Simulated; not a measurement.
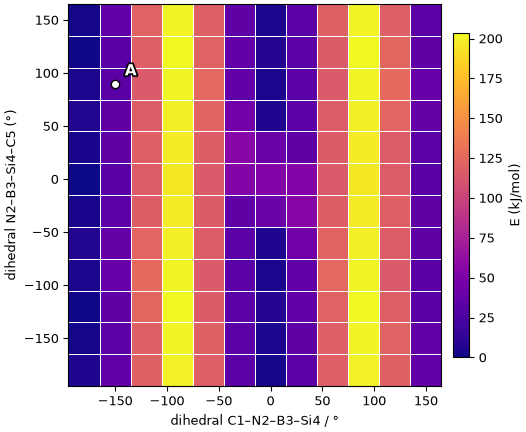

C2H10BNSi, SMILES CNB[SiH2]C. Coordinates scanned: (1) dihedral C1–N2–B3–Si4; (2) dihedral N2–B3–Si4–C5. Nothing is relaxed (all other coordinates rigid). The scan uses a 12 × 12 grid. Points are written as (first, second). Energies are in kJ/mol, from the lowest grid point. Energies and slopes of some neighbouring points disagree (a jump in structure or state, or too coarse a mesh). Level of theory: RKS SPW92 (LDA)/def2-SVP.

The picture shows one coloured cell a grid point, the point A.

Which way does the force act at A, and how strong is it?

A, at (−150°, 90°), is not a stationary point. The computed force is 2 kJ/mol for each degree towards smaller values of dihedral C1–N2–B3–Si4 and 0.085 kJ/mol for each degree towards larger values of dihedral N2–B3–Si4–C5.

Cost: the run behind this (15 atoms in its input) took 9.4 min of wall time on one thread of Arm Neoverse V2. The host was shared with other jobs. The program was a development build.
